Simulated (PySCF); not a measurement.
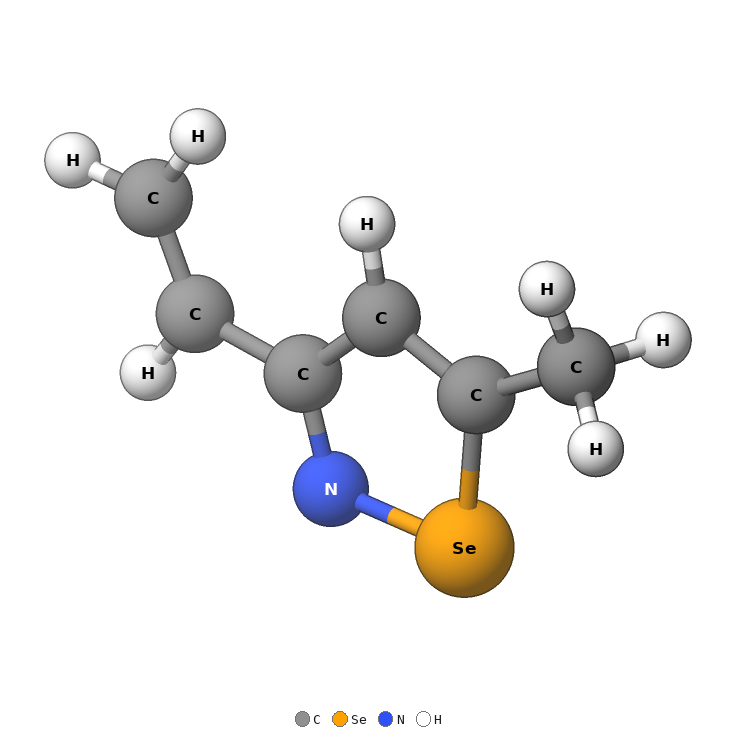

Computed geometry: GFN2-xTB optimisation. No frequency run is at hand to confirm it as a minimum. Method: B3LYP/def2-SVPD, gas phase (PySCF 2.14.0). Excitations: vertical, linear response.

**Give the dipole moment at this level.**

2.77 D.

**Estimate the lowest vertical singlet excitation.**

4.65 eV.

**What is the HOMO–LUMO gap?**

4.95 eV.

**What is the mean static polarisability?**

107.9 bohr³.

The geometry is semi-empirical. Around Se such bond lengths and angles can be off by a tenth of an ångström or more and by several degrees, and values that hang on the shape move with them.

Timing: the TDDFT B3LYP/def2-SVPD run behind this (15 atoms in its input) took 55 s of wall time on one thread of Arm Neoverse V1, with a peak memory of 0.91 GiB. The host was shared with other jobs.
